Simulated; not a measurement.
System: the astatine ion At²⁺, configuration [Xe] 4f14 5d10 6s2 6p3 (high spin). Level of theory: scalar-relativistic Kohn-Sham, PBE, spin-polarised, spherical densities, point nucleus. Computed with the in-house radial solver.

```
Z 85
configuration [Hg] 6p3
relativity scalar-relativistic
functional pbe,pbe
spin polarised
nucleus point
c 137.035999084
```

Launched within a batch that task.json describes:
```bash
python run_ks.py task.json out
```

Wanted: the number of electrons inside radius r (solid) and the radial density 4πr²ρ (dashed).

The count levels off at 83 electrons. Half of them lie within 0.352 bohr, 90 % within 1.28 bohr and 99 % within 2.87 bohr. The radial density has minima at 0.0195, 0.0836 and 0.236 bohr, where the count stands at 1.9, 10.9 and 30.1; these part the shells that the density resolves.

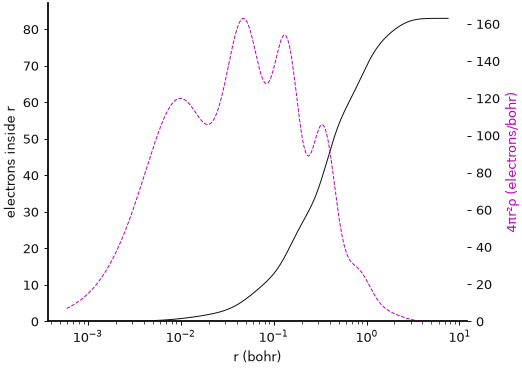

Cost: the run behind this took 0.44 s on one thread (processor not recorded).
